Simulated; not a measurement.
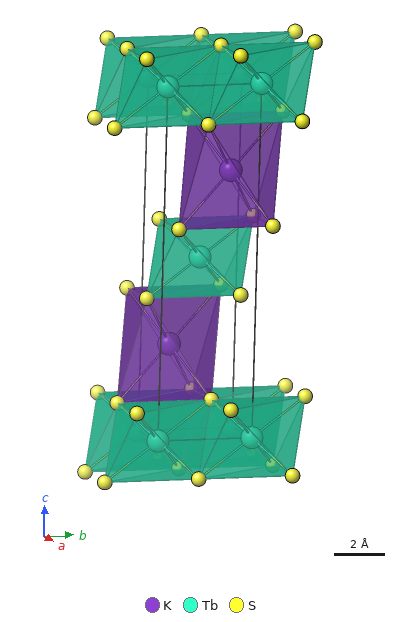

Fig. 1: The structure (polyhedral view of the reduced cell, seen slightly off an axis; polyhedra are completed across the faces of the cell).

## Run report: KTbS₂, single-point calculation (part 1 of 3)

System: KTbS₂ (8 atoms in the cell).
Method: DFT LDA+U, scalar-relativistic, plane waves, PAW, Ueff = 4 eV on Tb atom 2 f; Ueff = 4 eV on Tb atom 6 f.

The structure was built on a prototype by a generator; it need not be a known phase. The run did not end well. It belongs to a series of runs on one base structure; here: random orbitals: random, high filling.

## The input
```yaml
crystal:
  lattice:
    - [2.0205623, -1.16657219, 14.67082442]
    - [-2.0205623, -1.16657219, 14.67082442]
    - [0.0, -4.66628876, 14.67082442]
  atoms:
    - { symbol: K, position: [0.5, 0.5, 0.75] }
    - { symbol: Tb, position: [0.0, 0.0, 0.0], spin: 6.0 }
    - { symbol: S, position: [0.2667, 0.2667, 0.86665] }
    - { symbol: S, position: [0.7333, 0.7333, 0.63335] }
    - { symbol: K, position: [0.5, 0.5, 0.25] }
    - { symbol: Tb, position: [0.0, 0.0, 0.5], spin: -6.0 }
    - { symbol: S, position: [0.2667, 0.2667, 0.36665] }
    - { symbol: S, position: [0.7333, 0.7333, 0.13335] }
basis:
  ecutwfc: 420
  ecutrho_ratio: 4
kpoints:
  mp_grid: { grid: [6, 6, 6] }
hamiltonian:
  xc: lda
  hubbard:
    sites:
      - { site: 1, l: f, u_eff: 4.0, starting_ns: [{ spin: up, occupation_matrix: s1up }, { spin: down, occupation_matrix: s1down }] }
      - { site: 5, l: f, u_eff: 4.0, starting_ns: [{ spin: up, occupation_matrix: s5up }, { spin: down, occupation_matrix: s5down }] }
    occupation_matrices:
      s1up:
        matrix:
          - [0.97, 0.0, 0.0, 0.0, 0.0, 0.0, 0.0]
          - [0.0, 0.97, 0.0, 0.0, 0.0, 0.0, 0.0]
          - [0.0, 0.0, 0.97, 0.0, 0.0, 0.0, 0.0]
          - [0.0, 0.0, 0.0, 0.97, 0.0, 0.0, 0.0]
          - [0.0, 0.0, 0.0, 0.0, 0.97, 0.0, 0.0]
          - [0.0, 0.0, 0.0, 0.0, 0.0, 0.97, 0.0]
          - [0.0, 0.0, 0.0, 0.0, 0.0, 0.0, 0.97]
      s1down:
        matrix:
          - [0.07426, -0.01583, 0.00226, 0.17182, -0.07461, -0.07913, -0.08365]
          - [-0.01583, 0.02462, -0.00066, -0.05011, 0.02176, 0.02308, 0.0244]
          - [0.00226, -0.00066, 0.02009, 0.00716, -0.00311, -0.0033, -0.00349]
          - [0.17182, -0.05011, 0.00716, 0.5641, -0.23625, -0.25057, -0.26489]
          - [-0.07461, 0.02176, -0.00311, -0.23625, 0.12258, 0.1088, 0.11502]
          - [-0.07913, 0.02308, -0.0033, -0.25057, 0.1088, 0.13539, 0.12199]
          - [-0.08365, 0.0244, -0.00349, -0.26489, 0.11502, 0.12199, 0.14896]
      s5up:
        matrix:
          - [0.03603, 0.03083, 0.02466, 0.06288, -0.05672, -0.0037, -0.07891]
          - [0.03083, 0.07928, 0.04742, 0.12093, -0.10908, -0.00711, -0.15176]
          - [0.02466, 0.04742, 0.05794, 0.09675, -0.08726, -0.00569, -0.12141]
          - [0.06288, 0.12093, 0.09675, 0.2667, -0.22251, -0.01451, -0.30958]
          - [-0.05672, -0.10908, -0.08726, -0.22251, 0.2207, 0.01309, 0.27923]
          - [-0.0037, -0.00711, -0.00569, -0.01451, 0.01309, 0.02085, 0.01821]
          - [-0.07891, -0.15176, -0.12141, -0.30958, 0.27923, 0.01821, 0.4085]
      s5down:
        matrix:
          - [0.97, 0.0, 0.0, 0.0, 0.0, 0.0, 0.0]
          - [0.0, 0.97, 0.0, 0.0, 0.0, 0.0, 0.0]
          - [0.0, 0.0, 0.97, 0.0, 0.0, 0.0, 0.0]
          - [0.0, 0.0, 0.0, 0.97, 0.0, 0.0, 0.0]
          - [0.0, 0.0, 0.0, 0.0, 0.97, 0.0, 0.0]
          - [0.0, 0.0, 0.0, 0.0, 0.0, 0.97, 0.0]
          - [0.0, 0.0, 0.0, 0.0, 0.0, 0.0, 0.97]
    ns_hold: { iters: 12 }
scf:
  occupations: { method: gaussian, width: 0.05 }
  lower_state_search: "off"
  max_iter: 150
output:
  forces: true
  stress: true
  eigenvalues: true
  populations: true
  hubbard: { sites: [{ site: 1, l: f }, { site: 5, l: f }] }
  write_density: true
  write_potential: true
  elf: true
  volumetric_format: npy
magnetization:
  spin_polarized: true
```

Command:
```bash
dft run input.yaml --threads 8 --pin off --max-ram 12288MiB --backend cpu --events-out ev --progress --plain --runs-dir out
```

## Log
```
Warning: crystal.symmetry: narrowed to the stabiliser of the occupation matrices — unitary ops 12 → 2, anti-unitary 12 → 0; lowered by the specified shells (site 1, l: f), (site 5, l: f); largest admitted image defect 4.4e-16, smallest excluded 3.0e-1 — at a splitting's scale: the group the occupation matrices' own texture admits
basis.fft_grid_basis auto: the FFT boxes are laid along the combinations [[1, -1, 0], [0, 1, 0], [0, -1, 1]] of the cell's own vectors, 4.041, 14.855 and 4.041 Å long. The dense box has 30×100×30 points. Along the cell's own vectors, as sized, it would have 100×100×108, 12.00 times as many. Of the 12 symmetry operations that the crystal satisfies within crystal.symmetry.tolerance (time reversal apart; of a slab, those that keep its plane) the dense box along the cell's own vectors carries 4, and the one as laid loses 2 of those. basis.fft_grid_basis: typed keeps the cell's own vectors: state it where this run's energies or levels are differenced outside the engine with another run's, or held beside a run that keeps those vectors. Those combinations have planes normal to reciprocal vector 3, as the cell's own vectors have. Each planar average written beside output.write_density, output.write_potential has a row for each plane of the box: 30. The volumetric files lie along those combinations, not along the cell's own vectors: a cube or XSF file states them, and fields.json those of NumPy files.
K: projections on atomic orbitals take those of the free atom [Ne] 3s2 3p6 4s1, of charge +0.00 (hamiltonian.pseudopotentials.projection_atoms); the dataset's partial waves leave at most 2.3e-7 of an orbital's norm unspanned inside its sphere
Tb: projections on atomic orbitals take those of the free atom [Kr 4d10] 4f9 5s2 5p6 5d0 6s2, of charge +0.00 (hamiltonian.pseudopotentials.projection_atoms); the dataset's partial waves leave at most 4.5e-4 of an orbital's norm unspanned inside its sphere
S: projections on atomic orbitals take those of the free atom [Ne] 3s2 3p4, of charge +0.00 (hamiltonian.pseudopotentials.projection_atoms); the dataset's partial waves leave at most 1.6e-7 of an orbital's norm unspanned inside its sphere
Engine: dft, aarch64-unknown-linux-gnu
Pseudopotentials: kind: paw
Pseudopotential: K, paw, valence charge 9, recommended cutoff 420 eV (normal), K.paw
Pseudopotential: Tb, paw, valence charge 19, recommended cutoff 420 eV (normal), Tb.paw
Pseudopotential: S, paw, valence charge 6, recommended cutoff 420 eV (normal), S.paw
Functional definition: SPW92
  exchange = slater_x
  correlation = pw_c
Crystal: 8 atoms, lattice volume = 207.486 Å³
Basis set: ecut = 420 eV, 4081 PW (Γ), FFT grids on a1−a2, a2, −a2+a3
Bands: 56, of which v1, the nominal top of the filled ones, is band 40 counted from 1 (39 counted from 0)
Symmetry: 2 space group operations
k-points: 112 of 216
Non-local potential: K, projectors of the file, l = 0: 3, l = 1: 2, l = 2: 2
Non-local potential: Tb, projectors of the file, l = 0: 3, l = 1: 2, l = 2: 2, l = 3: 3
Non-local potential: S, projectors of the file, l = 0: 2, l = 1: 2, l = 2: 2
PAW form: soft (Blöchl's): semilocal exchange-correlation on the pseudo side does not see the compensation charge
PAW frozen core: K, regenerated for the run's functional, and the local potential with it (the file was generated under x = pbe(κ = 0.804, μ = 0.2195149727645171), c = pbe(β = 0.06672455060314922))
PAW frozen core: Tb, regenerated for the run's functional, and the local potential with it (the file was generated under x = pbe(κ = 0.804, μ = 0.2195149727645171), c = pbe(β = 0.06672455060314922))
PAW frozen core: S, regenerated for the run's functional, and the local potential with it (the file was generated under x = pbe(κ = 0.804, μ = 0.2195149727645171), c = pbe(β = 0.06672455060314922))
PAW one-centre angular grid: K, 110 points (default); XC on 64 Gauss nodes
PAW one-centre angular grid: Tb, 590 points (default); XC on 64 Gauss nodes
PAW one-centre angular grid: S, 110 points (default); XC on 64 Gauss nodes
Initial density: superposition of atomic densities (chi_scale 0.1, normalization cell, long waves kept (reshape's long-wave potential 0.20 eV rms))
Starting moments: Σ|m| = 12 μB on 2 of 8 sites
Initial wavefunctions: pseudopotential atomic-orbital guess
Functional: x = slater, c = lda
```

The run behind this (8 atoms in its input) was stopped at its time limit after 5.7 min of wall time on 8 threads of Arm Neoverse V2, with a peak memory of 5.7 GiB. The host was shared with other jobs. The program was a development build.
